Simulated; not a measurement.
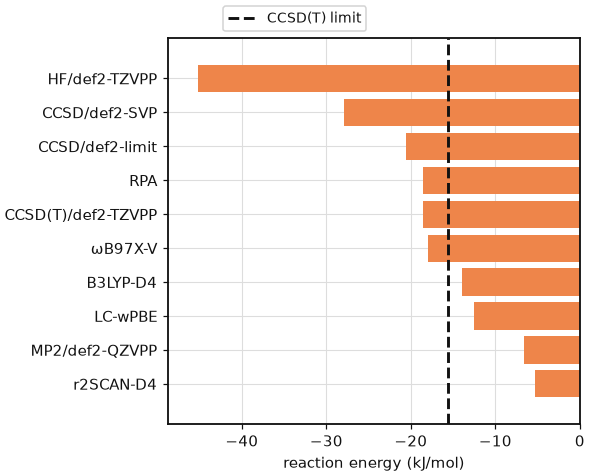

Electronic reaction energy of SiH₂SF (F[SiH]S) [doublet] → SiH₂SF (F[SiH2][S]) [doublet] (SMILES in brackets) at several levels (functionals in def2-TZVPP unless a basis is named), isolated molecules at PBE0-D4 triple-zeta geometries, minima by their frequencies, no zero-point or thermal terms. The line is frozen-core CCSD(T) at the basis limit (MP2 extrapolated from triple and quadruple zeta, plus CCSD(T) less MP2 in a smaller set). RPA holds a correlation term that converges slowly with the basis, so part of the distance to the limit is basis error. No dispersion term is added to LC-wPBE. The distance of CCSD/def2-SVP, CCSD(T)/def2-TZVPP and MP2/def2-QZVPP to the limit includes basis error.

**What do zero-point energy and temperature add?**

Zero-point change 0.7 kJ/mol; at 298.15 K and 1 bar the CCSD(T) limit plus thermal terms gives an enthalpy of reaction of −15.9 and a free energy of −14.0 kJ/mol (harmonic PBE0-D4 modes, ideal gas).

**Give the values.**

```tsv
level	kJ/mol	less CCSD(T) limit
HF/def2-TZVPP	−45.1	−29.6
CCSD/def2-SVP	−27.9	−12.3
CCSD/def2-limit	−20.6	−5.0
RPA	−18.6	−3.0
CCSD(T)/def2-TZVPP	−18.5	−3.0
ωB97X-V	−17.9	−2.3
B3LYP-D4	−13.9	1.6
LC-wPBE	−12.5	3.0
MP2/def2-QZVPP	−6.6	9.0
r2SCAN-D4	−5.3	10.3
CCSD(T) limit	−15.6	0.0
```
